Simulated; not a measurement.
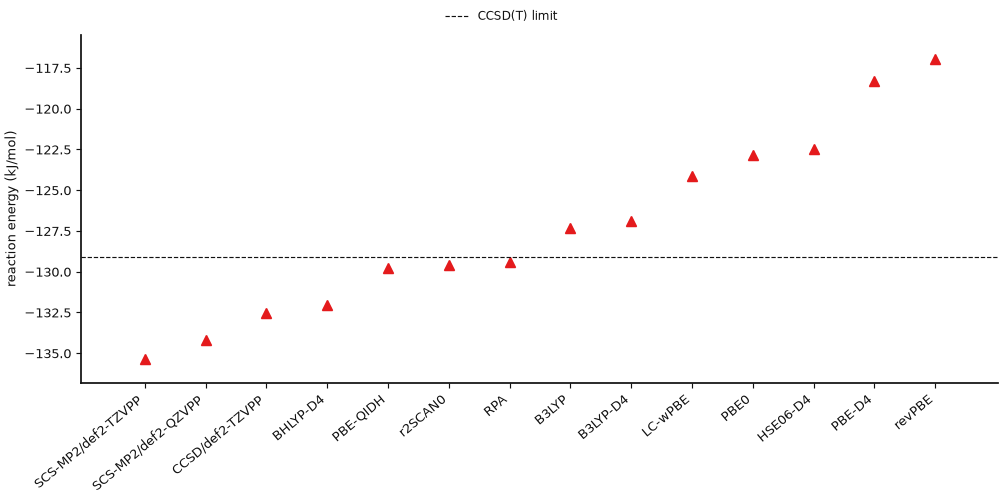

Electronic reaction energy of C₂H₆AlF (C[CH](F)[AlH2]) + CH₄FN (NCF) → CH₅AlFN (FC[NH][AlH2]) + C₂H₅F (CCF) (SMILES in brackets) at several levels (functionals in def2-TZVPP unless a basis is named), isolated molecules at PBE0-D4 triple-zeta geometries, minima by their frequencies, no zero-point or thermal terms. The line is frozen-core CCSD(T) at the basis limit (MP2 extrapolated from triple and quadruple zeta, plus CCSD(T) less MP2 in a smaller set). PBE-QIDH and RPA hold a correlation term that converges slowly with the basis, so part of the distance to the limit is basis error. No dispersion term is added to PBE-QIDH, r2SCAN0, B3LYP, LC-wPBE, PBE0 and revPBE. The distance of SCS-MP2/def2-TZVPP, SCS-MP2/def2-QZVPP and CCSD/def2-TZVPP to the limit includes basis error.

**Which level comes closest to the line (CCSD(T) limit), and which misses most?**

Closest RPA (−129.4 kJ/mol), against −129.1 kJ/mol; farthest revPBE (−116.9 kJ/mol).

**What do zero-point energy and temperature add?**

Zero-point change 4.1 kJ/mol; at 298.15 K and 1 bar the CCSD(T) limit plus thermal terms gives an enthalpy of reaction of −126.5 and a free energy of −123.1 kJ/mol (harmonic PBE0-D4 modes, ideal gas).

Known limits of this run: one conformer of each flexible molecule.
